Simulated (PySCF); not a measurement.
C₇H₅F₃

The calculation's input:

```
{"job": {"kind": "uv", "xc": "PBE0", "basis": "def2-SVPD", "nstates": 6, "ntriplets": 2}, "charge": 0, "multiplicity": 1}
F      0.456260     1.680986    -2.532721
C      0.115491     0.972539    -1.462068
C     -0.957775     0.276800    -1.107291
C     -0.307725    -0.178340     0.191210
C     -1.023242     0.061793     1.496144
F     -2.151573    -0.685459     1.576452
F     -1.415168     1.354529     1.607016
C      0.592715    -1.394668     0.053420
C      1.654789    -0.690897    -0.324048
C      0.946026     0.646048    -0.248859
H     -1.914030     0.053576    -1.533046
H     -0.400270    -0.176964     2.373795
H      0.370132    -2.434846     0.186609
H      2.654163    -0.930117    -0.629884
H      1.375794     1.453009     0.331360
```

Command:

```sh
OMP_NUM_THREADS=1 python probes_run.py task.json out
```

Geometry: GFN2-xTB.

Theory: PBE0/def2-SVPD, SCF density, gas phase (PySCF 2.14.0).

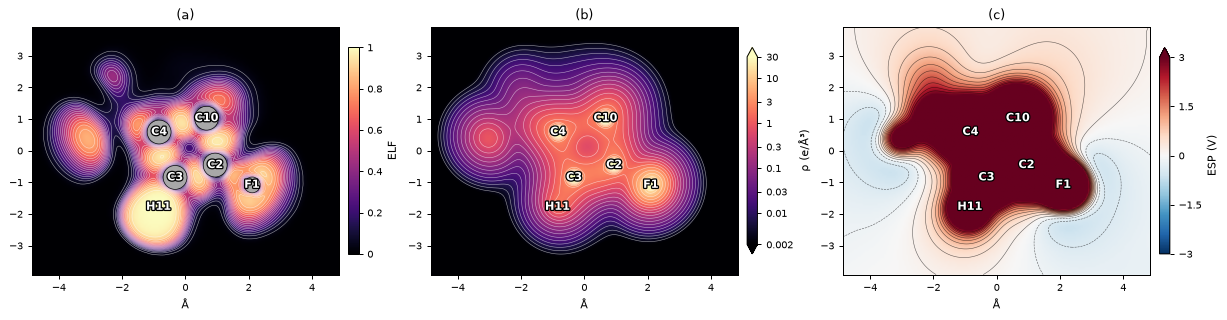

Figure 1. (a) electron localisation function; (b) total electron density; (c) molecular electrostatic potential on the plane of atoms F1, C2 and C10. Grey discs cover the atomic cores in the ELF map.

**What does the map show?**

- Atoms in the plane: F, C and H.
- C–C (1.33 Å): the density is about 2.3 e/Å³ at the midpoint; the ELF peaks at about 0.90 between the atoms; a multiple bond.
- C–F (1.33 Å): ρ at the midpoint is about 2.4 e/Å³; the ELF peaks at about 0.85 between the atoms; a polar covalent bond.
- C–H (1.07 Å): ρ at the midpoint is about 2 e/Å³; the ELF climbs to about 1 towards the hydrogen, as it does in any bond to H: a covalent bond by its length.
- C–C (1.51 Å): ρ is about 1.7 e/Å³ halfway; the ELF peaks at about 0.95 between the atoms; localised, covalent bonding.
- The ELF also peaks beside F1 and F6, away from the bonds: lone-pair regions.
- In this plane, outside the dense part of the molecule, the potential is most negative (−0.6 V) near F1.

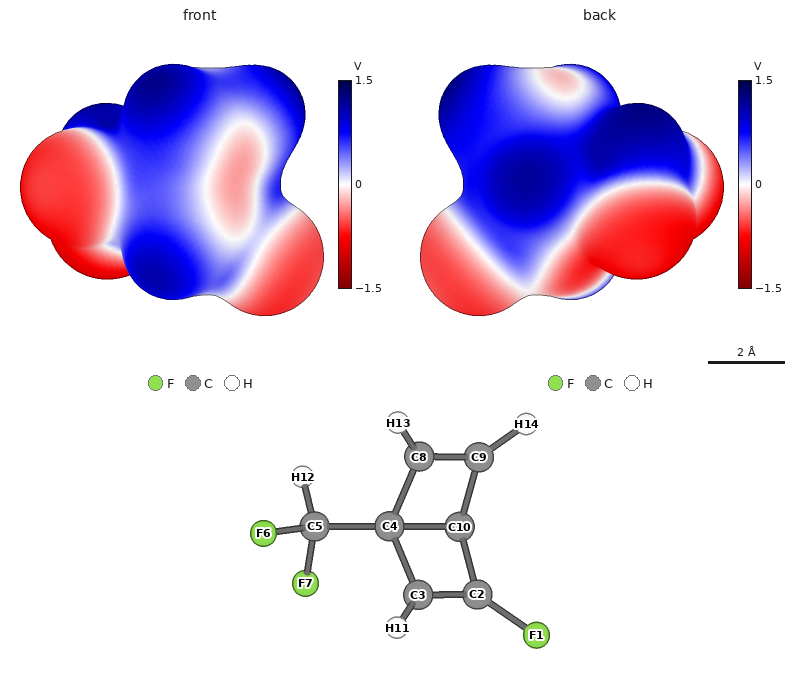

Figure 2. The electrostatic potential painted on the density surface at 0.002 e/bohr³, seen from the front and from behind; the colour scale runs from red (negative) to blue (positive). The bare structure is drawn below in the same view.

**Which sites attract a positive test charge, and which a negative one?**

A positive charge is drawn to the negative regions and a negative charge to the positive ones. The most negative region (about −0.9 V) lies over F6 and F7, the most positive (about +1.2 V) over H12, H13 and H14.

**What dipole moment does the calculation give?**

Its dipole moment is 2.50 D.

The TDDFT PBE0/def2-SVPD run behind this (15 atoms in its input) took 61 s of wall time on one thread of Arm Neoverse V2, with a peak memory of 0.99 GiB. The host was shared, so the time is rough.
